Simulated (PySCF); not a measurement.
# C7H6O2: a tour of settings

Aim: see how C7H6O2 (`C=C=C=C(C=C)C(=O)O`) answers to the choice of functional, basis, grid and SCF options.

Computed with PySCF 2.14.0, with density-fitted response routines of our own, on a single molecule in the gas phase. Atoms are numbered from 0 throughout.

## (1) The molecule as given

15 atoms, charge 0, multiplicity 1; geometry from: GFN2-xTB.

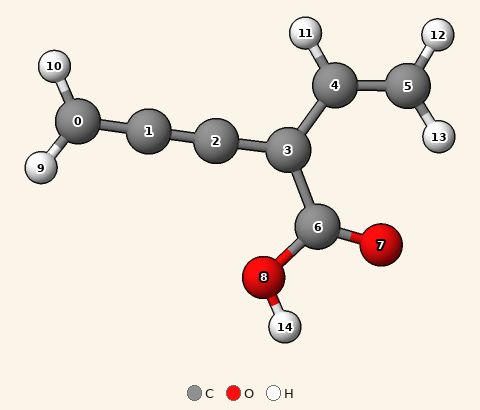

The starting geometry (carbon grey, oxygen red, hydrogen white), atoms numbered.

## (2) Shielding tensors: OLYP/ANO-RCC-VDZP

Job settings and geometry (Å):

```
{"job": {"kind": "nmr", "xc": "OLYP", "basis": "ANO-RCC-VDZP", "pop": false, "scf": {"aux": "def2-qzvpp-jkfit"}}, "charge": 0, "multiplicity": 1}
C      3.469929     0.154000     0.420380
C      2.168966     0.092961     0.259174
C      0.928007     0.034303     0.106585
C     -0.395306    -0.049423    -0.045114
C     -1.062847    -1.323840     0.147587
C     -2.369902    -1.549339     0.046312
C     -1.129153     1.182937    -0.408016
O     -2.321439     1.299041    -0.549303
O     -0.299322     2.229849    -0.575708
H      4.008360     1.078821     0.291917
H      4.042620    -0.720053     0.685959
H     -0.389203    -2.136132     0.394600
H     -2.772829    -2.534590     0.208798
H     -3.066516    -0.767152    -0.195044
H     -0.815779     3.016608    -0.810039
```

With the program's defaults for keys left out, this is: GIAO OLYP/ANO-RCC-VDZP NMR shielding, non-relativistic, gas phase.

Launch:

```console
$ OMP_NUM_THREADS=1 python probes_run.py task.json out
```

The driver reads the jobs from task.json and runs them one after another.

What it wrote:

```text
final grid: 133104 points
cycle   1  E = -420.4680337832  dE =  1.468e+00  |g| = 1.046e+00  |ddm| = 5.710e+00
cycle   2  E = -418.0121610545  dE =  2.456e+00  |g| = 2.865e+00  |ddm| = 3.924e+00
cycle   3  E = -420.2922175995  dE = -2.280e+00  |g| = 1.133e+00  |ddm| = 3.866e+00
cycle   4  E = -420.6815828729  dE = -3.894e-01  |g| = 2.701e-01  |ddm| = 1.698e+00
cycle   5  E = -420.6231796811  dE =  5.840e-02  |g| = 4.586e-01  |ddm| = 9.218e-01
cycle   6  E = -420.6975954351  dE = -7.442e-02  |g| = 1.301e-01  |ddm| = 7.789e-01
cycle   7  E = -420.7020513062  dE = -4.456e-03  |g| = 3.924e-02  |ddm| = 1.594e-01
cycle   8  E = -420.7022494103  dE = -1.981e-04  |g| = 2.775e-02  |ddm| = 7.520e-02
cycle   9  E = -420.7024820312  dE = -2.326e-04  |g| = 5.343e-03  |ddm| = 3.893e-02
cycle  10  E = -420.7024881317  dE = -6.100e-06  |g| = 2.434e-03  |ddm| = 7.154e-03
cycle  11  E = -420.7024893907  dE = -1.259e-06  |g| = 6.628e-04  |ddm| = 2.530e-03
cycle  12  E = -420.7024894772  dE = -8.653e-08  |g| = 1.587e-04  |ddm| = 5.980e-04
cycle  13  E = -420.7024894822  dE = -5.029e-09  |g| = 6.393e-05  |ddm| = 1.828e-04
cycle  14  E = -420.7024894833  dE = -1.072e-09  |g| = 1.730e-05  |ddm| = 8.260e-05
cycle  15  E = -420.7024894833  dE = -3.058e-11  |g| = 1.200e-05  |ddm| = 2.553e-05
converged SCF energy = -420.7024894833

GIAO shielding tensors (ppm)
atom      isotropic    diamagn.    paramagn.     s11        s22        s33       span
  0 C       88.538     252.347    -163.808     30.089     60.036    175.490    145.401
  1 C       27.181     254.928    -227.747     -4.696     40.385     45.854     50.550
  2 C        9.213     257.658    -248.445    -13.771     10.147     31.263     45.034
  3 C       77.675     259.149    -181.474     28.748     56.607    147.669    118.921
  4 C       55.781     246.954    -191.173    -43.304     63.752    146.894    190.198
  5 C       66.966     246.342    -179.376    -29.665     53.738    176.824    206.490
  6 C       30.890     249.769    -218.878    -60.980     73.093     80.559    141.539
  7 O      -60.631     401.317    -461.948   -269.072   -181.646    268.824    537.895
  8 O      117.951     376.760    -258.809      4.090    120.676    229.087    224.998
  9 H       25.599      32.418      -6.819     24.368     24.377     28.051      3.683
 10 H       25.579      32.459      -6.880     24.276     24.317     28.144      3.868
 11 H       25.031      32.612      -7.581     23.140     23.465     28.489      5.349
 12 H       25.919      30.143      -4.224     23.558     25.935     28.265      4.706
 13 H       24.267      33.599      -9.332     21.640     23.256     27.906      6.266
 14 H       25.419      33.631      -8.211     20.589     23.053     32.617     12.028
```

Run time: 88 s. Hardware: 1 thread of Arm Neoverse V2, shared host; peak memory 0.66 GiB.

The references, computed at this level on geometries of the same kind, shield at (ppm): ¹H TMS 31.79, ¹³C TMS 186.6, ¹⁷O H2O 330.6. Their shielding less the atom's gives the shift. The references are single molecules in the gas phase, so shifts against H2O, NH3, PH3, H3PO4 or CFCl3 are not on the usual liquid scales and can be off by tens of ppm. Atoms listed in one row are averaged.

| atoms | environment | σ (ppm) | δ (ppm) |
| --- | --- | --- | --- |
| C2 | inner carbon of a cumulene | 9.2 | 177.3 |
| C1 | inner carbon of a cumulene | 27.2 | 159.4 |
| C6 | carboxylic acid carbon | 30.9 | 155.7 |
| C4 | alkene CH | 55.8 | 130.8 |
| C5 | terminal =CH2 carbon | 67.0 | 119.6 |
| C3 | terminal carbon of a cumulated C=C=C unit | 77.7 | 108.9 |
| C0 | terminal carbon of a cumulated C=C=C unit | 88.5 | 98.0 |
| H13 | hydrogen on a terminal =CH2 carbon | 24.27 | 7.52 |
| H11 | hydrogen on an alkene CH | 25.03 | 6.76 |
| H14 | hydrogen on an acid hydroxyl oxygen | 25.42 | 6.37 |
| H9, H10 | hydrogen on a terminal carbon of a cumulated C=C=C unit | 25.59 | 6.20 |
| H12 | hydrogen on a terminal =CH2 carbon | 25.92 | 5.87 |
| O7 | carbonyl oxygen | -60.6 | 391.3 |
| O8 | acid hydroxyl oxygen | 118.0 | 212.7 |

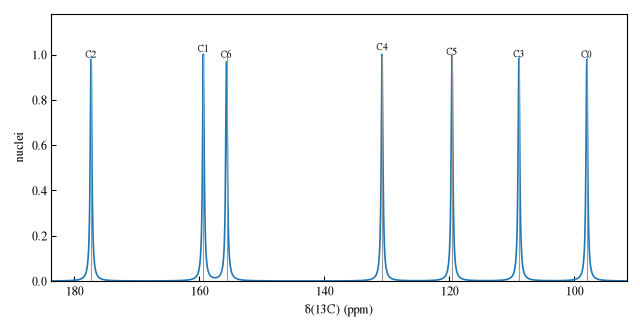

¹³C lines at the computed shifts, without couplings. Lines are broadened to a width of 0.32 ppm (Lorentzian).

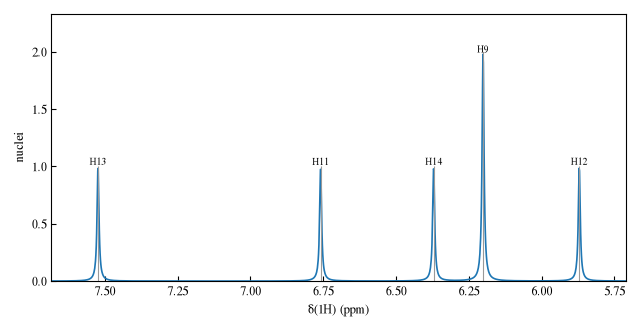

¹H lines at the computed shifts, without couplings. Lines are broadened to a width of 0.01 ppm (Lorentzian).

Orbitals, density, ELF and potential are computed afterwards from the orbital file.

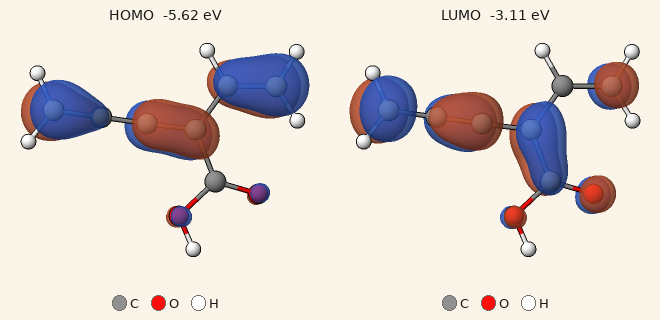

OLYP/ANO-RCC-VDZP orbitals near the gap, drawn at the value that encloses 70 % of each; the two colours are the two signs.

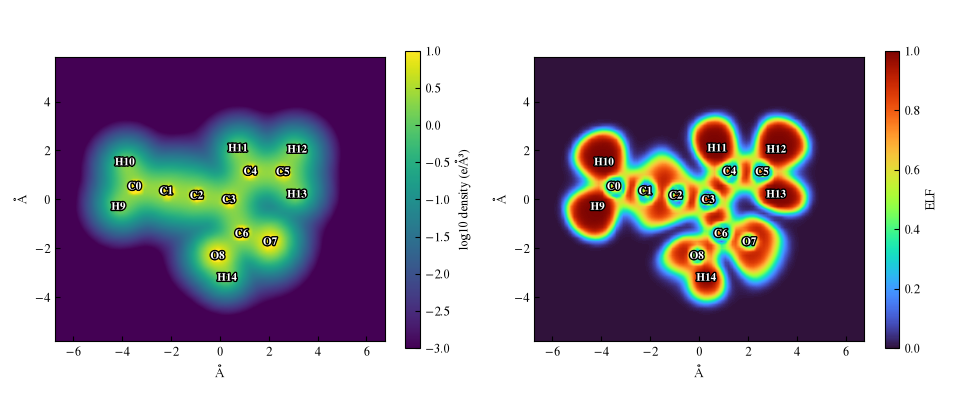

Density (left) and ELF (right) in a plane through or near 15 of the atoms.

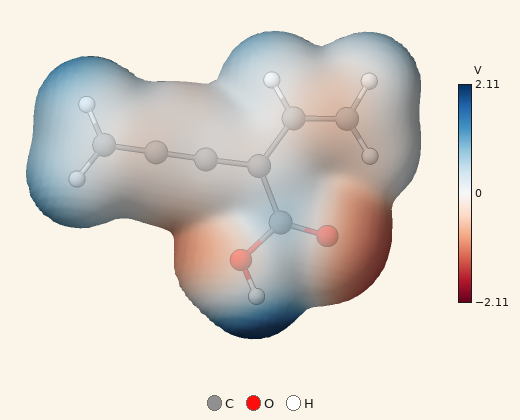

Electrostatic potential on the surface of density 0.002 e/bohr³; red is low, blue high. It runs from -1.34 V near O7 to 2.11 V near H14.

## (3) Shielding tensors: BP86/pcSseg-1

The job, as its differences from that of step 2:

```diff
@@ -1,2 +1,2 @@
-{"job": {"kind": "nmr", "xc": "OLYP", "basis": "ANO-RCC-VDZP", "pop": false, "scf": {"aux": "def2-qzvpp-jkfit"}}, "charge": 0, "multiplicity": 1}
+{"job": {"kind": "nmr", "xc": "BP86", "basis": "pcSseg-1", "pop": true, "scf": {"conv": 1e-08}}, "charge": 0, "multiplicity": 1}
 C      3.469929     0.154000     0.420380
```

With the program's defaults for keys left out, this is: GIAO BP86/pcSseg-1 NMR shielding, non-relativistic, gas phase.

What it wrote:

```text
final grid: 133104 points
cycle   1  E = -420.4510804706  dE =  1.445e+00  |g| = 1.087e+00  |ddm| = 4.194e+00
cycle   2  E = -418.0740253749  dE =  2.377e+00  |g| = 2.870e+00  |ddm| = 3.483e+00
cycle   3  E = -420.2529830168  dE = -2.179e+00  |g| = 1.196e+00  |ddm| = 3.225e+00
cycle   4  E = -420.6554129987  dE = -4.024e-01  |g| = 2.951e-01  |ddm| = 1.260e+00
cycle   5  E = -420.5898712759  dE =  6.554e-02  |g| = 4.883e-01  |ddm| = 7.145e-01
cycle   6  E = -420.6728833043  dE = -8.301e-02  |g| = 1.398e-01  |ddm| = 5.680e-01
cycle   7  E = -420.6777730556  dE = -4.890e-03  |g| = 4.518e-02  |ddm| = 1.487e-01
cycle   8  E = -420.6779765961  dE = -2.035e-04  |g| = 3.415e-02  |ddm| = 6.841e-02
cycle   9  E = -420.6783176136  dE = -3.410e-04  |g| = 5.778e-03  |ddm| = 3.760e-02
cycle  10  E = -420.6783244647  dE = -6.851e-06  |g| = 2.713e-03  |ddm| = 7.101e-03
cycle  11  E = -420.6783258760  dE = -1.411e-06  |g| = 4.388e-04  |ddm| = 2.454e-03
cycle  12  E = -420.6783259126  dE = -3.655e-08  |g| = 1.750e-04  |ddm| = 4.607e-04
cycle  13  E = -420.6783259168  dE = -4.197e-09  |g| = 9.051e-05  |ddm| = 1.877e-04
converged SCF energy = -420.6783259168

GIAO shielding tensors (ppm)
atom      isotropic    diamagn.    paramagn.     s11        s22        s33       span
  0 C       73.419     266.358    -192.939      7.741     46.860    165.656    157.915
  1 C        7.882     258.717    -250.836    -30.849     16.002     38.492     69.342
  2 C       -8.597     248.086    -256.683    -21.461    -12.977      8.648     30.109
  3 C       66.550     263.706    -197.156     13.622     45.454    140.574    126.952
  4 C       42.371     249.819    -207.448    -63.167     50.148    140.131    203.298
  5 C       52.189     253.559    -201.370    -53.795     39.843    170.520    224.315
  6 C       17.495     246.995    -229.499    -78.859     61.965     69.380    148.239
  7 O      -90.633     402.970    -493.603   -297.815   -228.223    254.139    551.954
  8 O      104.557     390.747    -286.190    -27.534    112.570    228.633    256.167
  9 H       25.763      30.315      -4.552     24.252     25.012     28.026      3.774
 10 H       25.789      30.244      -4.455     24.336     24.944     28.088      3.753
 11 H       25.125      31.628      -6.503     22.877     23.800     28.697      5.821
 12 H       25.764      28.126      -2.362     23.517     25.584     28.190      4.673
 13 H       24.171      32.190      -8.019     20.945     22.991     28.575      7.630
 14 H       25.848      30.051      -4.203     21.089     23.905     32.549     11.460
```

Wall time 32 s (1 thread of Arm Neoverse V2, shared host); peak memory 0.83 GiB.

In short: δ C2 190.9, C1 174.4, C6 164.8, C4 139.9, H13 7.54, H11 6.58 ppm.

## (4) Spin-spin couplings: PBE0/cc-pVDZ

The job, as its differences from that of step 3:

```diff
@@ -1,2 +1,2 @@
-{"job": {"kind": "nmr", "xc": "BP86", "basis": "pcSseg-1", "pop": true, "scf": {"conv": 1e-08}}, "charge": 0, "multiplicity": 1}
+{"job": {"kind": "j", "xc": "PBE0", "basis": "cc-pVDZ"}, "charge": 0, "multiplicity": 1}
 C      3.469929     0.154000     0.420380
```

Method: PBE0/cc-pVDZ indirect spin-spin coupling, non-relativistic, gas phase.

What it wrote:

```text
coarse grid: 13496 points
cycle   1  E = -420.0704762596  dE =  1.716e+00  |g| = 9.210e-01  |ddm| = 8.686e+00
cycle   2  E = -419.7139607300  dE =  3.565e-01  |g| = 1.639e+00  |ddm| = 3.911e+00
cycle   3  E = -420.2179808361  dE = -5.040e-01  |g| = 3.236e-01  |ddm| = 2.560e+00
cycle   4  E = -420.2387911672  dE = -2.081e-02  |g| = 8.524e-02  |ddm| = 5.344e-01
cycle   5  E = -420.2400683920  dE = -1.277e-03  |g| = 2.854e-02  |ddm| = 1.480e-01
cycle   6  E = -420.2402424285  dE = -1.740e-04  |g| = 1.086e-02  |ddm| = 5.873e-02
cycle   7  E = -420.2402733960  dE = -3.097e-05  |g| = 2.819e-03  |ddm| = 2.050e-02
cycle   8  E = -420.2402750211  dE = -1.625e-06  |g| = 1.393e-03  |ddm| = 5.962e-03
final grid: 133104 points
cycle   9  E = -420.2507032710  dE = -2.500e-05  |g| = 1.002e-02  |ddm| = 1.393e-01
cycle  10  E = -420.2506640040  dE =  3.927e-05  |g| = 1.676e-02  |ddm| = 4.833e-02
cycle  11  E = -420.2507245020  dE = -6.050e-05  |g| = 3.176e-03  |ddm| = 2.910e-02
cycle  12  E = -420.2507269973  dE = -2.495e-06  |g| = 6.186e-04  |ddm| = 5.308e-03
cycle  13  E = -420.2507270937  dE = -9.638e-08  |g| = 1.247e-04  |ddm| = 1.162e-03
cycle  14  E = -420.2507270967  dE = -3.010e-09  |g| = 7.989e-05  |ddm| = 3.041e-04
cycle  15  E = -420.2507270981  dE = -1.382e-09  |g| = 1.683e-05  |ddm| = 1.302e-04
cycle  16  E = -420.2507270981  dE = -5.764e-11  |g| = 7.537e-06  |ddm| = 3.585e-05
converged SCF energy = -420.2507270981

Indirect spin-spin couplings (Hz)
  i      j    bonds     total        FC       PSO       DSO        SD
  0 C    9 H    1    182.784   182.091     0.130     0.563         -
  0 C   10 H    1    182.766   182.058     0.147     0.561         -
  0 C   11 H    5      2.320     2.354     0.034    -0.067         -
  0 C   12 H    6     -5.109    -5.034     0.080    -0.155         -
  0 C   13 H    6     -4.823    -4.735     0.095    -0.183         -
  0 C   14 H    6     -0.521    -0.431     0.175    -0.266         -
  1 C    9 H    2    -14.683   -13.143    -1.059    -0.482         -
  1 C   10 H    2    -15.039   -13.502    -1.053    -0.485         -
  1 C   11 H    4     -2.297    -2.281    -0.042     0.026         -
  1 C   12 H    5      4.936     5.006     0.127    -0.197         -
  1 C   13 H    5      4.373     4.462     0.139    -0.228         -
  1 C   14 H    5      0.375     0.470     0.273    -0.368         -
  2 C    9 H    3     16.033    16.145     0.279    -0.392         -
  2 C   10 H    3     16.245    16.359     0.280    -0.394         -
  2 C   11 H    3      5.917     5.948    -0.256     0.224         -
  2 C   12 H    4     -4.775    -4.790     0.287    -0.271         -
  2 C   13 H    4     -5.298    -5.307     0.266    -0.258         -
  2 C   14 H    4     -0.359    -0.190     0.362    -0.531         -
  3 C    9 H    4    -11.267   -11.268     0.224    -0.223         -
  3 C   10 H    4    -11.350   -11.355     0.219    -0.214         -
  3 C   11 H    2      1.334     1.843    -0.441    -0.068         -
  3 C   12 H    3     12.545    12.735     0.208    -0.397         -
  3 C   13 H    3      7.844     7.894    -0.146     0.097         -
  3 C   14 H    3      6.521     6.842     0.368    -0.689         -
  4 C    9 H    5      8.089     8.175     0.099    -0.185         -
  4 C   10 H    5      8.109     8.142     0.041    -0.074         -
  4 C   11 H    1    153.772   152.811     0.010     0.950         -
  4 C   12 H    2     -4.007    -2.228    -1.315    -0.465         -
  4 C   13 H    2     -5.439    -3.690    -1.340    -0.409         -
  4 C   14 H    4      0.445     0.607     0.285    -0.447         -
  5 C    9 H    6     -4.909    -4.848     0.120    -0.181         -
  5 C   10 H    6     -4.790    -4.721     0.067    -0.136         -
  5 C   11 H    2     -5.547    -3.823    -1.235    -0.489         -
  5 C   12 H    1    155.992   155.444    -0.084     0.632         -
  5 C   13 H    1    164.498   164.071    -0.300     0.727         -
  6 C    9 H    5      5.549     5.597     0.041    -0.089         -
  6 C   10 H    5      5.536     5.593     0.108    -0.165         -
  6 C   11 H    3      6.305     6.418     0.192    -0.305         -
  6 C   12 H    4     -1.964    -1.811     0.118    -0.271         -
  6 C   13 H    4     -1.359    -1.194    -0.373     0.208         -
  6 C   14 H    2     -2.825    -1.342    -1.059    -0.424         -
  7 O    9 H    6      0.797     0.747    -0.052     0.101         -
  7 O   10 H    6      0.819     0.785    -0.081     0.115         -
  7 O   11 H    4      0.235     0.131    -0.108     0.211         -
  7 O   12 H    5     -0.887    -0.953    -0.062     0.128         -
  7 O   13 H    5      0.424     0.316     0.444    -0.337         -
  7 O   14 H    3      2.257    -0.125     2.382    -0.000         -
  8 O    9 H    6     -0.192    -0.196     0.026    -0.022         -
  8 O   10 H    6     -0.167    -0.225    -0.033     0.091         -
  8 O   11 H    4     -1.612    -1.656    -0.133     0.177         -
  8 O   12 H    5     -0.238    -0.305    -0.105     0.172         -
  8 O   13 H    5     -0.228    -0.258    -0.108     0.138         -
  8 O   14 H    1    -80.869   -71.381    -9.022    -0.466         -
  9 H   10 H    2    -11.959   -11.145     2.901    -3.715         -
  9 H   11 H    6     -1.568    -1.315     0.442    -0.695         -
  9 H   12 H    7      2.525     2.754     0.432    -0.661         -
  9 H   13 H    7      2.225     2.456     0.418    -0.650         -
 10 H   11 H    6     -1.268    -1.302    -0.113     0.148         -
 10 H   12 H    7      2.643     2.793     0.263    -0.413         -
 10 H   13 H    7      2.227     2.455     0.401    -0.629         -
 11 H   12 H    3      8.852     9.213     0.166    -0.526         -
 11 H   13 H    3     12.117    13.594     1.616    -3.093         -
 12 H   13 H    2     -3.105    -2.326     2.557    -3.336         -
 12 H   14 H    6     -0.498    -0.062     0.855    -1.291         -
 13 H   14 H    6     -0.375    -0.025     0.632    -0.982         -
```

It took 20 s on 1 thread of Arm Neoverse V2, shared host; peak memory 0.9 GiB.

A normal end doesn't make this result sound: the reference is near a triplet instability, so Fermi-contact and spin-dipole terms are unreliable. Its HOMO lies at -6.59 eV, against -5.62 eV in step 2 (OLYP/ANO-RCC-VDZP), a different level, so the two don't compare directly.

## (5) Nuclear shieldings: wB97X/pcSseg-1

The job, as its differences from that of step 4:

```diff
@@ -1,2 +1,2 @@
-{"job": {"kind": "j", "xc": "PBE0", "basis": "cc-pVDZ"}, "charge": 0, "multiplicity": 1}
+{"job": {"kind": "nmr", "xc": "wB97X", "basis": "pcSseg-1", "pop": true}, "charge": 0, "multiplicity": 1}
 C      3.469929     0.154000     0.420380
```

Method: GIAO wB97X/pcSseg-1 NMR shielding, non-relativistic, gas phase.

What it wrote:

```text
coarse grid: 13496 points
cycle   1  E = -420.2642865570  dE =  2.030e+00  |g| = 9.829e-01  |ddm| = 4.115e+00
cycle   2  E = -420.1962606623  dE =  6.803e-02  |g| = 1.245e+00  |ddm| = 1.984e+00
cycle   3  E = -420.4573613155  dE = -2.611e-01  |g| = 1.461e-01  |ddm| = 1.213e+00
cycle   4  E = -420.4607846461  dE = -3.423e-03  |g| = 7.618e-02  |ddm| = 1.618e-01
cycle   5  E = -420.4619599245  dE = -1.175e-03  |g| = 1.113e-02  |ddm| = 7.474e-02
cycle   6  E = -420.4620173249  dE = -5.740e-05  |g| = 4.576e-03  |ddm| = 2.465e-02
cycle   7  E = -420.4620267354  dE = -9.411e-06  |g| = 2.021e-03  |ddm| = 8.895e-03
final grid: 133104 points
cycle   8  E = -420.5440779720  dE = -1.025e-04  |g| = 5.896e-03  |ddm| = 1.128e-01
cycle   9  E = -420.5440798152  dE = -1.843e-06  |g| = 5.563e-03  |ddm| = 1.351e-02
cycle  10  E = -420.5440853401  dE = -5.525e-06  |g| = 8.639e-04  |ddm| = 4.198e-03
cycle  11  E = -420.5440854842  dE = -1.441e-07  |g| = 5.974e-04  |ddm| = 1.605e-03
cycle  12  E = -420.5440855614  dE = -7.717e-08  |g| = 9.908e-05  |ddm| = 4.901e-04
cycle  13  E = -420.5440855677  dE = -6.389e-09  |g| = 4.169e-05  |ddm| = 3.015e-04
cycle  14  E = -420.5440855686  dE = -8.264e-10  |g| = 1.654e-05  |ddm| = 8.637e-05
converged SCF energy = -420.5440855686

GIAO shielding tensors (ppm)
atom      isotropic    diamagn.    paramagn.     s11        s22        s33       span
  0 C       78.138     264.351    -186.213      1.407     56.359    176.648    175.241
  1 C        7.395     261.918    -254.523    -32.104     16.415     37.872     69.976
  2 C      -11.158     253.477    -264.634    -25.133    -19.779     11.440     36.573
  3 C       75.259     263.064    -187.804     16.384     59.222    150.172    133.788
  4 C       50.699     250.287    -199.589    -65.824     67.798    150.121    215.945
  5 C       57.443     253.847    -196.404    -59.888     55.039    177.178    237.065
  6 C       18.907     246.031    -227.124    -85.117     62.518     79.319    164.436
  7 O      -80.339     402.990    -483.328   -294.936   -225.802    279.721    574.657
  8 O      128.431     392.181    -263.750     -6.771    136.822    255.240    262.011
  9 H       25.853      29.841      -3.987     24.278     24.838     28.443      4.165
 10 H       25.894      29.806      -3.912     24.388     24.779     28.515      4.126
 11 H       25.352      31.385      -6.033     22.752     24.226     29.078      6.325
 12 H       25.857      28.263      -2.406     23.416     25.358     28.798      5.382
 13 H       24.271      31.965      -7.694     20.962     23.045     28.805      7.843
 14 H       25.741      29.729      -3.988     21.100     22.606     33.516     12.417
```

Wall time 29 s (1 thread of Arm Neoverse V2, shared host); peak memory 0.98 GiB.

This run: δ C2 200.8, C1 182.2, C6 170.7, C4 138.9, H13 7.54, H11 6.46 ppm.

[end of part 1 of 2]
